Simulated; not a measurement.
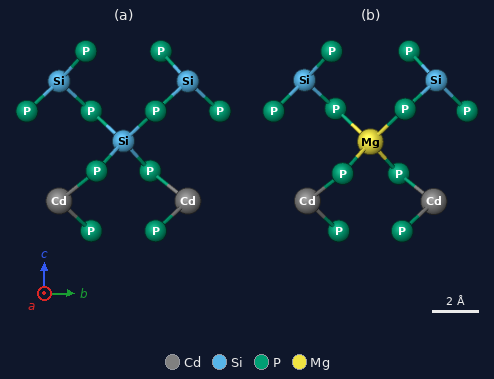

Left: perfect CdSiP$_{2}$. Right: the same region with one point defect, after relaxing the atoms in a supercell of 64 sites. The picture is a ball-and-stick view of the atoms within 4.6 Å of one point, in a slice 5.0 Å thick across the line of sight, seen along the a axis.

Computed with DFT, PBEsol, PAW, plane waves. Set-up: plane-wave cutoff 420 eV; k-point mesh 1 × 1 × 1; mesh shifted by (0.25, 0.25, 0.25); no spin polarisation. Fermi-Dirac smearing of 0.01 eV. A uniform background neutralises the charged cell. The axes drawn are those of the host's conventional cell.

### Which defect is it?

A silicon atom is replaced by magnesium.

The charge state of the cell is −2.

### What does the relaxation do around it?

In the host the Si atom has 4 P at 2.26 Å; the Mg atom ends with 4 P at 2.42 to 2.43 Å. Of the host's atoms, a phosphorus atom moves furthest from its site, by 0.19 Å.

Limits of the set-up: the cell is charged, on a uniform background, and energies carry no finite-size correction.

Cost: the PBEsol relaxation behind this (64 atoms in its input) took 5.2 s of wall time on one NVIDIA GB200 GPU, with 8 threads of Arm Neoverse V2. The machine was shared, and the program was a development build.
